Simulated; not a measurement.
# SiBI: what a guessed cell relaxes into, part 4 of 4

Where does this trial cell of SiBI go when cell and atoms are let free?

DFT PBE, scalar-relativistic, plane waves, PAW.

## (6) A run with other settings

input.yaml reads:

```yaml
crystal:
  lattice:
    - [3.3910500141, 0.0, 0.0]
    - [0.0, 3.3910500141, 0.0]
    - [0.0, 0.0, 10.4516570692]
  atoms:
    - { symbol: Si, position: [0.5, 0.0, 0.1235386783] }
    - { symbol: Si, position: [0.0, 0.5, 0.8764613217] }
    - { symbol: B, position: [0.0, 0.0, 0.0] }
    - { symbol: B, position: [0.5, 0.5, 0.0] }
    - { symbol: I, position: [0.5, 0.0, 0.6893393892] }
    - { symbol: I, position: [0.0, 0.5, 0.3106606108] }
basis:
  ecutwfc: 420
kpoints:
  mp_grid: { grid: [12, 12, 4] }
hamiltonian:
  xc: pbe
scf:
  occupations: { method: gaussian, width: 0.1 }
  max_iter: 3
output:
  forces: true
  eigenvalues: true
  stress: true
relax:
  adjacent_minimum: "off"
  f_tol: 0.01
  max_steps: 80
  cell: { stress_tol: 0.05 }
```

Command:

```bash
dft run input.yaml --threads 1 --pin off --max-ram 2048MiB --backend cpu --events-out ev --progress --plain --runs-dir out
```

What it wrote:

```text
Warning: RAYON_NUM_THREADS=1 ignored (pool sized by the plan → 1); use --threads N
The last accepted step is kept in <dir> (removed where the run ends without a failure and the disk answers)
Engine: dft, aarch64-unknown-linux-gnu
Pseudopotentials: kind: paw
Pseudopotential: Si, paw, valence charge 4, recommended cutoff 420 eV (normal), Si.paw
Pseudopotential: B, paw, valence charge 3, recommended cutoff 420 eV (normal), B.paw
Pseudopotential: I, paw, valence charge 17, recommended cutoff 420 eV (normal), I.paw
Functional definition: PBE
  parameter kappa = 0.804
  parameter beta = 0.06672455060314922
  exchange = pbe_x(kappa = kappa, mu = beta*pi^2/3)
  correlation = pbe_c(beta = beta)
Crystal: 6 atoms, lattice volume = 120.186 Å³
Basis set: ecut = 420 eV, 2359 PW (Γ), exchange–correlation on 48×48×144 points (8 copies of the dense FFT grid, shifted against one another)
Bands: 30, of which v1, the nominal top of the filled ones, is band 24 counted from 1 (23 counted from 0)
Symmetry: 16 space group operations
Space group: P4/nmm (ITA 129), of the structure as read, at distance tolerance 4.9e-5 Å
k-points: 84 of 576
Non-local potential: Si, projectors of the file, l = 0: 2, l = 1: 2, l = 2: 2
Non-local potential: B, projectors of the file, l = 0: 2, l = 1: 2, l = 2: 1
Non-local potential: I, projectors of the file, l = 0: 2, l = 1: 2, l = 2: 2, l = 3: 2
PAW form: soft (Blöchl's): semilocal exchange-correlation on the pseudo side does not see the compensation charge
PAW one-centre angular grid: Si, 110 points (default); XC on 64 Gauss nodes
PAW one-centre angular grid: B, 110 points (default); XC on 64 Gauss nodes
PAW one-centre angular grid: I, 590 points (default); XC on 64 Gauss nodes
Initial density: superposition of atomic densities (neutral atoms: chi_scale 0, normalization atom), corrected by the library's trained network
Initial wavefunctions: pseudopotential atomic-orbital guess
Functional: x = pbe(κ = 0.804, μ = 0.2195149727645171), c = pbe(β = 0.06672455060314922)
SCF iter   1: F=—  HF=-16605.473387 eV  |F-HF|=—  |Δ(HF+E_count)|=         —  Δρ=6.92e-3  dr2=4.07e-1  ethr=1.77e-3  ⟨swp⟩=5.5  Hψ=26468  notcnv=0
preconditioner: auto → LDOS  [metal: Δε(μ)=0.034 eV  Ē_g=8.660 eV  σ=0.100 eV  W_gap=0.19  n_scr=26 (ndim 8)  ℏωp=17.9 eV  f_vac=0.059  D(μ)=2.43/eV (n_scr^D=10)  β→1.0]
SCF iter   2: F=—  HF=-16605.436004 eV  |F-HF|=—  |Δ(HF+E_count)|=   3.74e-2  Δρ=2.58e-3  dr2=1.36e-2  ethr=8.48e-4  ⟨swp⟩=5.2  Hψ=16175  notcnv=0
SCF iter   3: F=—  HF=-16605.433054 eV  |F-HF|=—  |Δ(HF+E_count)|=   2.95e-3  Δρ=6.34e-4  dr2=2.22e-3  ethr=2.84e-5  ⟨swp⟩=5.8  Hψ=15151  notcnv=0
Error: did not converge after 3 iterations: dr2 = 2.22e-3 (threshold 1.00e-7), under the density mixer `msr1`, which `scf.mixing.algorithm: auto` chose by the deck's other keys (type `scf.mixing.algorithm: msr1` to keep it); raise `scf.max_iter`, which need not help a stalled SCF, or adjust the mixing (`scf.mixing`) or, under a smearing, its width (`scf.occupations.width`, in either direction: another width is another result); this SCF holds its density and magnetisation to the symmetry operations that it keeps, and cannot end on a state that breaks one of them: if the state sought breaks one, re-run with `crystal.symmetry.detect: false`, without `crystal.symmetry.time_reversal: true`, on a non-collinear deck whose state breaks time reversal, with `crystal.symmetry.time_reversal: false` beside it (there exact exchange or a DFT+U term alone can polarise the run; a magnetic state wants starting moments), where the deck allows it (that run may end on another state, and need not converge either); this run sums exchange and correlation on more points than the dense box has (`basis.xc_grid`), where a deck that converges on the dense box may not converge: try another level (where the key is left out runs that use forces, runs that use the stress, dielectric runs by a finite field, finite-displacement phonons, runs of phonons.displacement_patterns under a GGA or a meta-GGA, phonons by method: dfpt, dielectric runs by the response, runs on support functions, runs on PAW files under a meta-GGA or a hybrid on one, runs at kind: all_electron or under a hybrid on a GGA, runs under a text's formulas of a gradient, and runs on PAW files that evaluate rPW86 or Becke's exchange or LYP's correlation can take a finer level, which can go by the root key accuracy; a number is taken as typed), or, where it is served, `1`, the dense box, on which forces and the stress change with where the atoms sit on the grid; a lower level also moves a field's Born charges, by the response (dielectric, § Limitations, in the input reference) or by a finite field; under a meta-GGA, try another mixer (`scf.mixing.algorithm: anderson` or `broyden`); mind that the stability of the state on which such a run converges can go unchecked at the default of `scf.lower_state_search`; see `basis.xc_grid`, Limitations — the other mixer that `auto` picks from is left to try (`scf.mixing.algorithm: broyden`); it can need more iterations, either can converge an SCF that the other leaves open, and the two can end on different states; the input reference at `scf.mixing.algorithm` says more, and from which start to try it
```

It took 14 s on 1 thread of Arm Neoverse V2, shared host; peak memory 0.48 GiB.

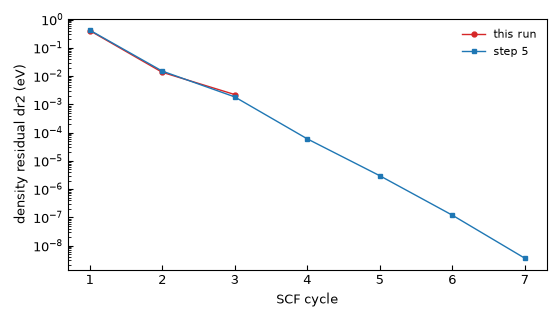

Convergence of the two runs.

## (7) What went wrong

After 3 cycles the loop was ended unconverged. The density residual dr2 fell from 0.407 to 0.00222 eV (threshold 1.0e-7) and was still falling. Its numbers are not properties of the system.

Look at the input: scf.max_iter is 3. The cap on SCF cycles is too low for this system: the loop was cut off before the input and output densities agreed.

Fix: delete scf.max_iter (the default then holds).

## (8) Outcome

The summary covers parts 1 to 4. Changes of volume or cell count from the first structure of part 1.

| quantity | value |
| --- | --- |
| symmetry at the end (tolerance 0.05 Å) | space group P4/nmm (No. 129) |
| conventional cell | a = 3.384 Å, b = 3.384 Å, c = 10.520 Å, α = 90.00°, β = 90.00°, γ = 90.00° |
| volume | 20.08 Å³/atom |
| energy over the elements | +0.64 eV/atom |
| gap on the mesh | none (metal) |

The space group P4/nmm (No. 129) is kept, and the volume per atom shrinks by 1.8 % from the first guess. The formation energy is positive, so the separate elements lie lower. No finished test with a distortion of lower symmetry is shown, so the end may be a saddle point. The runs treat I without spin-orbit coupling. Spin polarisation is off in the runs that give these values; a magnetic solution could lie lower. Layers here are held mostly by dispersion, which this level lacks, so their spacing and the stiffness across them are unreliable there.
